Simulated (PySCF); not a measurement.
C₅H₁₁NSi

```json
{"atom": "C", "x (Å)": "2.3565", "y (Å)": "-0.3881", "z (Å)": "0.8032"}
{"atom": "N", "x (Å)": "1.3441", "y (Å)": "0.1926", "z (Å)": "0.3574"}
{"atom": "C", "x (Å)": "0.4152", "y (Å)": "-0.4949", "z (Å)": "-0.4761"}
{"atom": "C", "x (Å)": "0.2447", "y (Å)": "0.3401", "z (Å)": "-1.7652"}
{"atom": "Si", "x (Å)": "-1.2258", "y (Å)": "1.2657", "z (Å)": "-0.9735"}
{"atom": "C", "x (Å)": "-1.0160", "y (Å)": "-0.3130", "z (Å)": "0.0935"}
{"atom": "C", "x (Å)": "-1.1322", "y (Å)": "-0.2884", "z (Å)": "1.6065"}
{"atom": "H", "x (Å)": "2.6053", "y (Å)": "-1.4390", "z (Å)": "0.6048"}
{"atom": "H", "x (Å)": "3.0440", "y (Å)": "0.1679", "z (Å)": "1.4247"}
{"atom": "H", "x (Å)": "0.7067", "y (Å)": "-1.5478", "z (Å)": "-0.6438"}
{"atom": "H", "x (Å)": "-0.0331", "y (Å)": "-0.2961", "z (Å)": "-2.6028"}
{"atom": "H", "x (Å)": "1.1429", "y (Å)": "0.8876", "z (Å)": "-2.0382"}
{"atom": "H", "x (Å)": "-0.8832", "y (Å)": "2.5156", "z (Å)": "-0.3054"}
{"atom": "H", "x (Å)": "-2.4563", "y (Å)": "1.3760", "z (Å)": "-1.7598"}
{"atom": "H", "x (Å)": "-1.6368", "y (Å)": "-1.1252", "z (Å)": "-0.2954"}
{"atom": "H", "x (Å)": "-0.8122", "y (Å)": "-1.2382", "z (Å)": "2.0365"}
{"atom": "H", "x (Å)": "-0.5084", "y (Å)": "0.4998", "z (Å)": "2.0202"}
{"atom": "H", "x (Å)": "-2.1641", "y (Å)": "-0.1082", "z (Å)": "1.9018"}
```

Geometry: GFN2-xTB.

These are results of PySCF, PBE0/pcSseg-1, SCF density, gas phase, non-relativistic, not measurements.

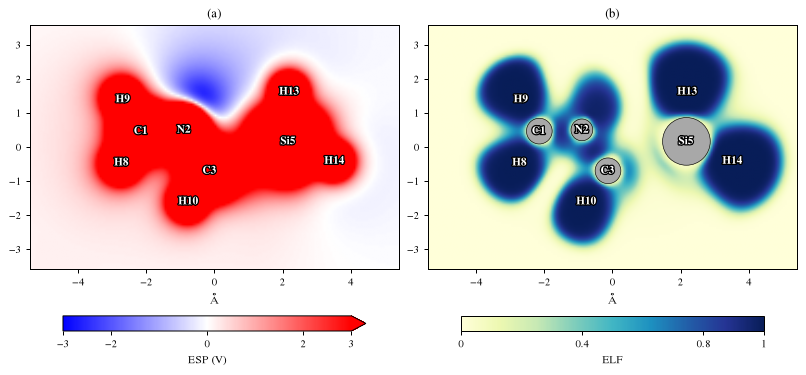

Figure 1. (a) electrostatic potential; (b) electron localisation function on the plane of atoms N2, C1 and H9. Grey discs cover the atomic cores in the ELF map.

> Read the bonding off the picture.

The plane passes through C, N, Si and H nuclei. C–N (1.25 Å): the ELF peaks at about 0.90 between the atoms (a short, multiple covalent bond). C–H (1.08 Å): the ELF climbs to about 1 towards the hydrogen, as it does in any bond to H; a covalent bond by its length. C–N (1.42 Å): the ELF peaks at about 0.95 between the atoms; a covalent bond. Si–H (1.46 Å): the ELF climbs to about 1 towards the hydrogen. The ELF also peaks beside N2, away from the bonds: lone-pair regions. In this plane, outside the dense part of the molecule, the potential is most negative (−2.5 V) near N2.

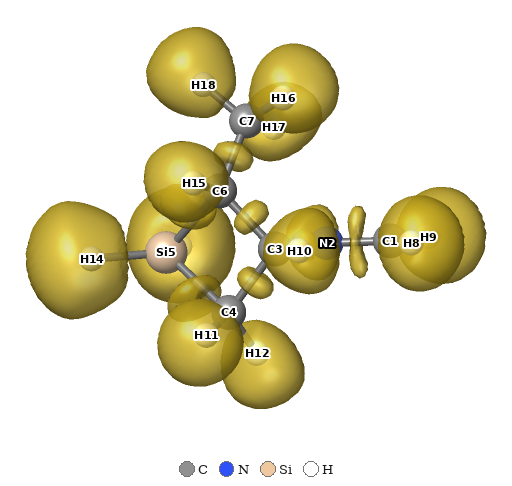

Figure 2. Isosurface of the electron localisation function at 0.85 (yellow), seen across its widest extent. Only the valence region is drawn (cores and ρ < 0.01 e/Å³ removed).

> Where are the electrons localised?

The ELF exceeds this value in three regions between bonded C–C atoms (shared pairs), two regions between bonded C–N atoms (shared pairs), two regions between bonded C–Si atoms (shared pairs), eleven regions around hydrogen nuclei and one lobe on N, pointing away from the bonds (lone pairs).


 C–C (1.52 Å): the ELF peaks at about 0.95 between the atoms, as expected for a shared electron pair.

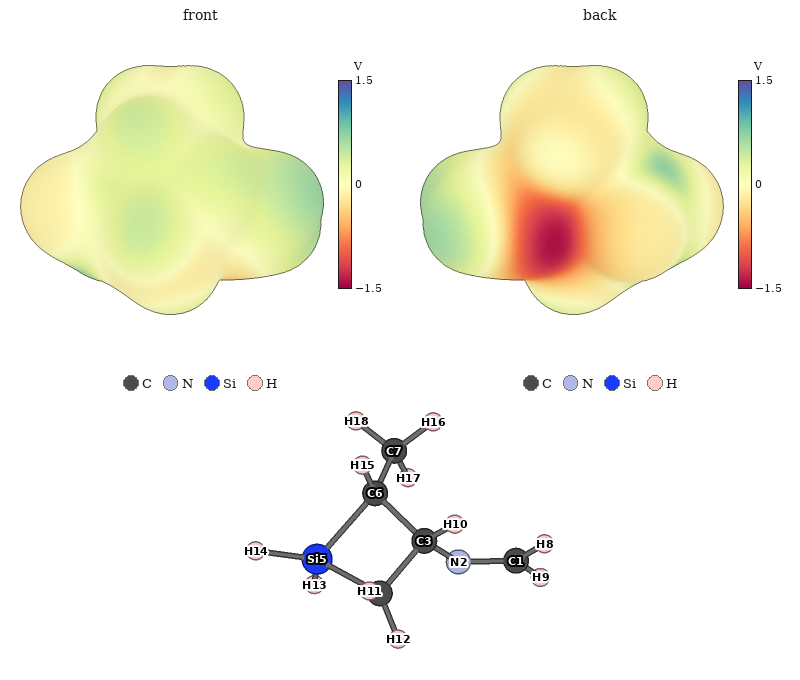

Figure 3. The molecular electrostatic potential painted on the density surface at 0.001 e/bohr³, seen from the front and from behind; the colour scale runs from red (negative) to blue (positive). The bare structure is drawn below in the same view.

> Which sites attract a positive test charge, and which a negative one?

A positive charge is drawn to the negative regions and a negative charge to the positive ones. The most negative region (about −1.4 V) lies over N2, the most positive (about +0.6 V) over Si5, H8 and H9. N2 is a likely acceptor of a hydrogen bond.

The PBE0/pcSseg-1 NMR shielding run behind this (18 atoms in its input) took 2 min on one thread of Intel Xeon at 2.5 GHz, with a peak memory of 0.83 GiB. The host was shared with other jobs.
